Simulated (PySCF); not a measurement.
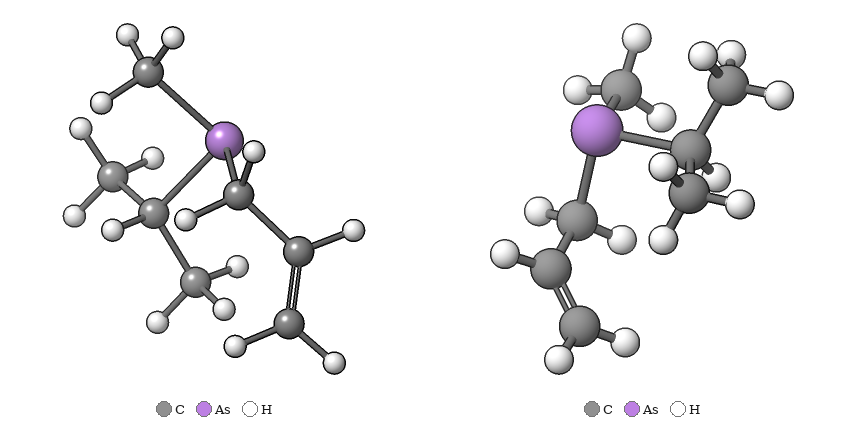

Both panels show the same species.

Computed geometry: GFN2-xTB optimisation. No frequency run is at hand to confirm it as a minimum.

What does the picture show?

It has 23 atoms: 7 carbon, 15 hydrogen and 1 arsenic (C7H15As). SMILES: `C=CC[As](C)C(C)C`. It has no ring. Among its groups: alkene. The point group is C1. Coordination: 2 C trigonal planar; 5 C tetrahedral; 1 As trigonal pyramidal.

More results for the same structure follow; atom numbers are the same in all pictures, views and colours differ.

## Quadrupole coupling

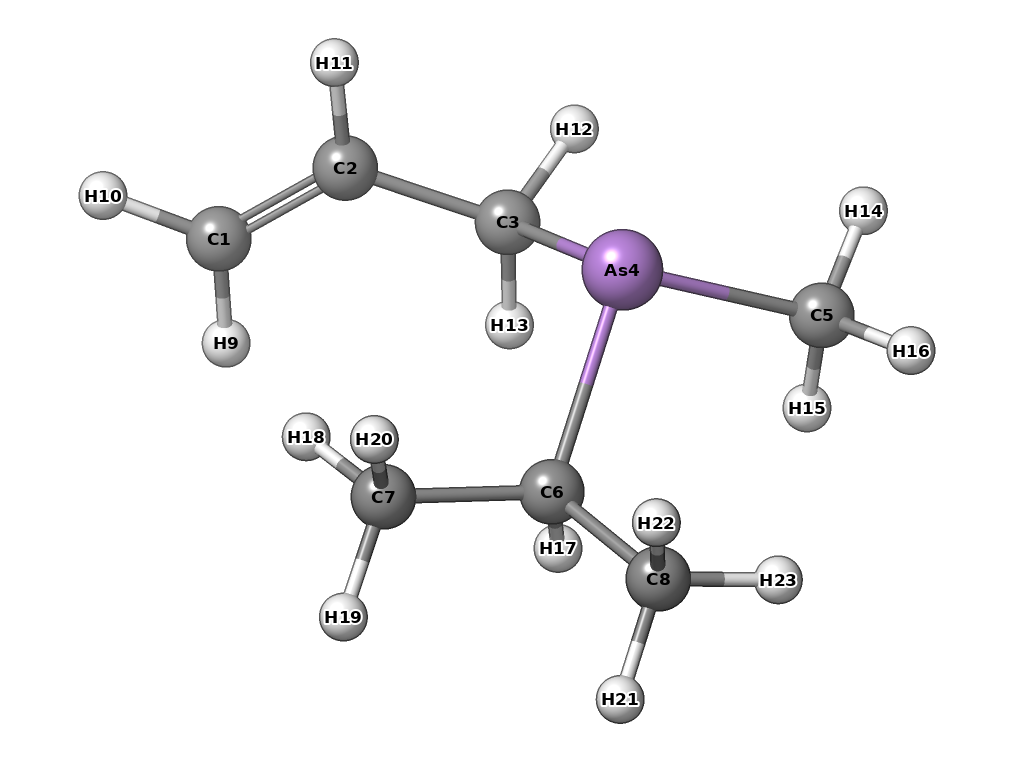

No frequency run is at hand to confirm it as a minimum. Electric field gradients from the ground-state density, PBE0/pcSseg-1 (PySCF 2.14.0), non-relativistic apart from any core potentials.

Give the largest field-gradient component, the quadrupole coupling constant and the asymmetry for 75As at As4 (Q = 314 mb), 2H at H9 (Q = 2.86 mb), 2H at H10 (Q = 2.86 mb), 2H at H11 (Q = 2.86 mb), 2H at H12 (Q = 2.86 mb).

```json
{"atom": "As4", "V_zz (a.u.)": "−2.727", "e²qQ/h (MHz)": "−201.2", "η": "0.17"}
{"atom": "H9", "V_zz (a.u.)": "0.335", "e²qQ/h (MHz)": "0.225", "η": "0.06"}
{"atom": "H10", "V_zz (a.u.)": "0.339", "e²qQ/h (MHz)": "0.228", "η": "0.06"}
{"atom": "H11", "V_zz (a.u.)": "0.318", "e²qQ/h (MHz)": "0.214", "η": "0.05"}
{"atom": "H12", "V_zz (a.u.)": "0.302", "e²qQ/h (MHz)": "0.203", "η": "0.03"}
```

## NMR shielding

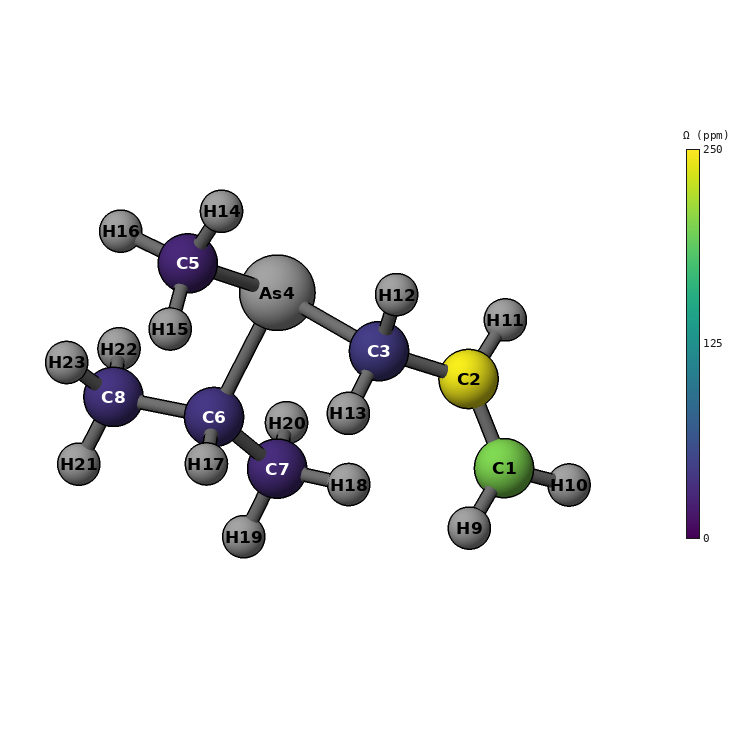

The C atoms are coloured by the span of their shielding tensor. No frequency run is at hand to confirm it as a minimum. Properties computed with GIAO PBE0/pcSseg-1 NMR shielding, non-relativistic, gas phase (PySCF 2.14.0). Principal shieldings σ11 ≤ σ22 ≤ σ33, span Ω = σ33 − σ11, skew κ = 3(σiso − σ22)/Ω.

Which C atom has the most anisotropic shielding?

Answer. C2, with a span of 243 ppm.

Give the shielding tensors of the C atoms.

| atom | σ11 | σ22 | σ33 | σiso | Ω | κ |
| --- | --- | --- | --- | --- | --- | --- |
| C1 | −44.5 | 87.0 | 156.2 | 66.2 | 200.7 | −0.31 |
| C2 | −85.2 | 40.8 | 158.3 | 38.0 | 243.5 | −0.04 |
| C3 | 117.7 | 144.6 | 161.8 | 141.4 | 44.1 | −0.22 |
| C5 | 162.6 | 167.9 | 190.9 | 173.8 | 28.3 | 0.63 |
| C6 | 125.0 | 138.2 | 164.9 | 142.7 | 39.9 | 0.34 |
| C7 | 150.6 | 157.9 | 182.2 | 163.6 | 31.7 | 0.54 |
| C8 | 148.1 | 155.9 | 186.6 | 163.5 | 38.5 | 0.59 |

Shieldings and span in ppm.

## Electronic properties

No frequency run is at hand to confirm it as a minimum. Method: PBE0/pcSseg-1, gas phase (PySCF 2.14.0).

Estimate the dipole moment.

Answer. 1.04 D.

What is the HOMO energy (Kohn–Sham orbital)?

Answer. −6.58 eV.

Estimate the HOMO–LUMO gap.

Answer. 6.80 eV.

The geometry is semi-empirical. Around As such bond lengths and angles can be off by a tenth of an ångström or more and by several degrees, and values that hang on the shape move with them.

Run time: the PBE0/pcSseg-1 NMR shielding run behind this (23 atoms in its input) took 86 s on one thread (processor not recorded).
